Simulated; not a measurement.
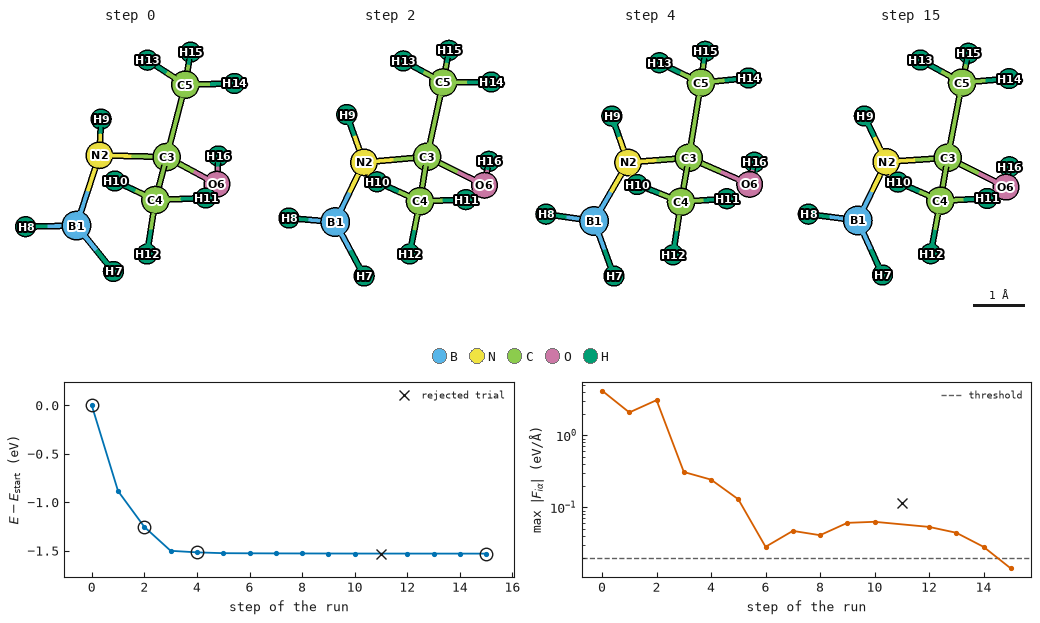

Frames of a relaxation of C3H10BNO, marked on the history of the run. The picture is a ball-and-stick view, seen from a free direction.

The run prepares the start of a later molecular dynamics calculation, from a guessed geometry.

All numbers below come from an electronic-structure code, RKS B3LYP/6-31G. (no spin polarisation; force threshold 0.02 eV/Å; at most 40 steps)

> What happens along the run?

The atom that moves furthest after the best rigid fit is H9 (0.61 Å). By element the largest moves are H 0.61 Å, N 0.22 Å, O 0.22 Å, B 0.12 Å, C 0.12 Å. Among the contacts that change: B1–N2 1.581 → 1.402 Å, C3–O6 1.374 → 1.461 Å, C3–C4 1.599 → 1.528 Å, N2–H9 1.080 → 1.015 Å. Among the angles between lasting bonds that change: B1–N2–C3 114.8° → 127.3°, B1–N2–H9 106.7° → 119.2°, C4–C3–O6 112.1° → 104.5°. The energy falls by 1.529 eV in 14 accepted moves (15 points after the start). The largest force component goes from 4.2 to 0.014 eV/Å. The line search rejected the trial step at point 11 of the run, counted from 0. From step 0 to 2: H9 moves most (0.39 Å), energy −1.253 eV. From step 2 to 4: H7 moves most (0.20 Å), energy −0.262 eV. From step 4 to 15: H7 moves most (0.26 Å), energy −0.013 eV.

```csv
step,"E − E(0), eV","largest force component, eV/Å",note
0,0.0000,4.1760,
1,-0.8836,2.0794,
2,-1.2533,3.0810,
3,-1.4996,0.3093,
4,-1.5156,0.2422,
5,-1.5241,0.1291,
6,-1.5254,0.0282,
7,-1.5263,0.0470,
8,-1.5269,0.0409,
9,-1.5274,0.0608,
10,-1.5279,0.0628,
11,-1.5275,0.1145,rejected
12,-1.5283,0.0534,
13,-1.5284,0.0442,
14,-1.5286,0.0282,
15,-1.5286,0.0141,
```

The B3LYP/6-31G relaxation behind this (16 atoms in its input) took 94 s of wall time on one thread of Arm Neoverse V1, with a peak memory of 0.18 GiB. Command: `dft run input.yaml --threads 1 --pin off --max-ram 2048MiB --backend cpu --events-out ev --progress --plain --runs-dir out`. The host was shared, and the program was a development build.
